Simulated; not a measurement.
# C3H3F3 (SMILES C=CC(F)(F)F): what the fields show

```tsv
atom	x (Å)	y (Å)	z (Å)
C	-0.2151	-0.9335	0.6981
C	0.8662	-0.5820	0.0055
C	1.6786	0.6400	0.3092
F	2.9531	0.3120	0.5942
F	1.1976	1.3374	1.3498
F	1.7173	1.4681	-0.7519
H	-0.5685	-0.3330	1.5399
H	-0.7794	-1.8335	0.4432
H	1.2389	-1.1667	-0.8404
```

Geometry: B3LYP-D3(BJ)/def2-SVP.

Level of theory: isolated molecule in a Gaussian basis; Kohn-Sham density functional theory, functional PBE0.

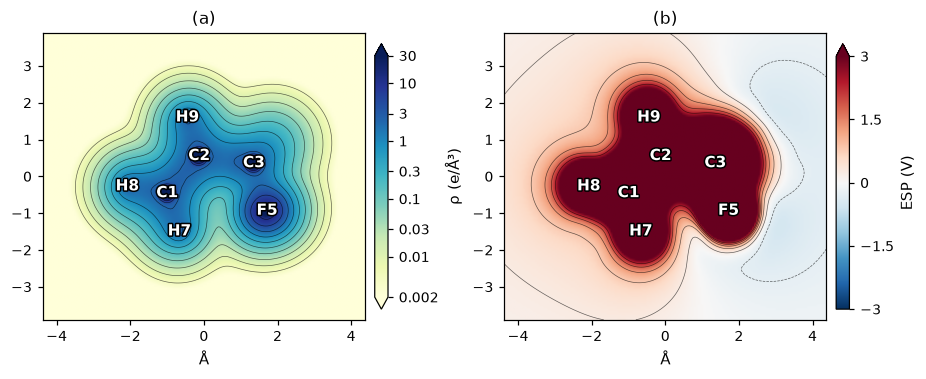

Figure 1. (a) electron density; (b) electrostatic potential on the plane of atoms C2, C1 and H8.

> Interpret the plot.

- Atoms in the plane: C, F and H.
- C–C (1.33 Å): ρ is about 2.4 e/Å³ halfway.
- C–F (1.34 Å): ρ is about 2.4 e/Å³ halfway.
- C–H (1.09 Å): the density is about 2 e/Å³ at the midpoint.
- C–C (1.50 Å): ρ is about 1.9 e/Å³ halfway.
- In this plane, outside the dense part of the molecule, the potential is most negative (−0.5 V) near F5.

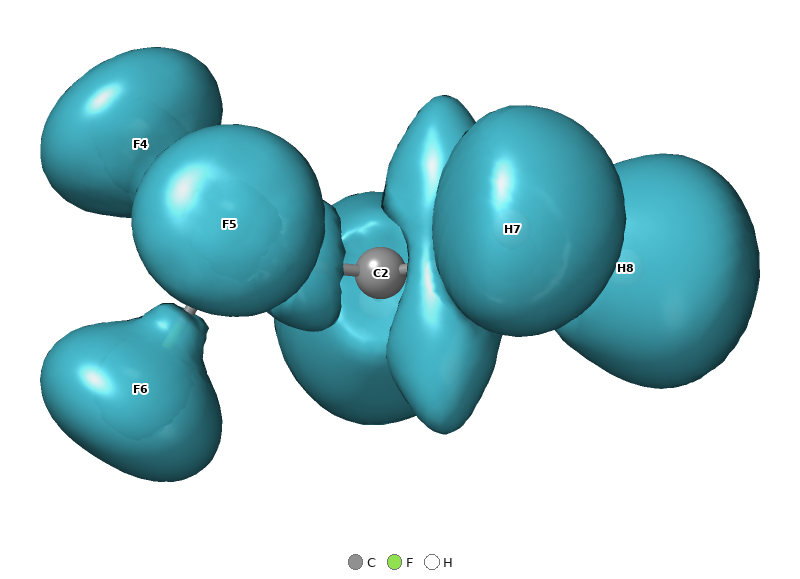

Figure 2. Isosurface of the electron localisation function at 0.75 (cyan), seen from one side. Only the valence region is drawn (cores and ρ < 0.01 e/Å³ removed).

> Where are the electrons localised?

At this value the surface marks out two regions between bonded C–C atoms (shared pairs), three regions around hydrogen nuclei and three regions on F in which the atom's valence shell and bonds are merged. Along the contacts the grid gives the following. C–C (1.33 Å): the ELF peaks at about 0.90 between the atoms (a short, multiple covalent bond). C–F (1.34 Å): the ELF peaks at about 0.85 between the atoms (a shared but strongly polarised pair).

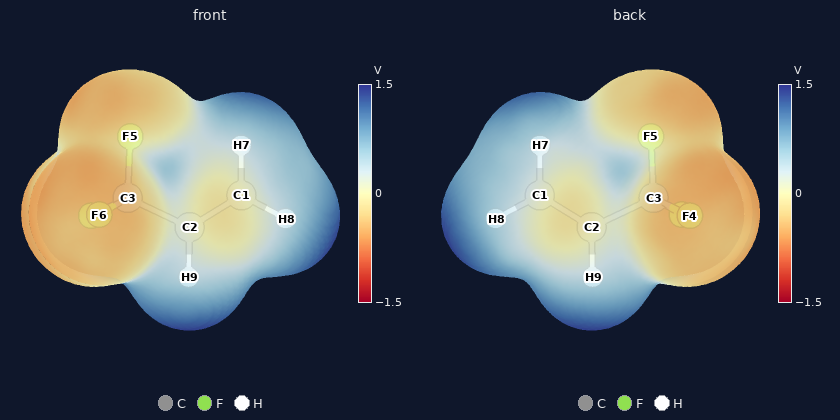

Figure 3. The molecular electrostatic potential painted on the density surface at 0.002 e/bohr³, seen from the front and from behind; the colour scale runs from red (negative) to blue (positive).

> Describe the electrostatic potential map.

The most negative region (about −0.6 V) lies over F4 and F6, the most positive (about +1.4 V) over H8 and H9.

> What dipole moment does the calculation give?

Its dipole moment is 2.41 D.

The run behind this (9 atoms in its input) took 24 s of wall time on 2 threads of Intel Xeon at 2.5 GHz (Skylake/Cascade Lake). Launch command: `dft run input.yaml --threads 2 --pin off --max-ram 4350MiB --events-out events.jsonl --progress --plain --runs-dir runs`. The host was shared with other jobs. The program was a development build.
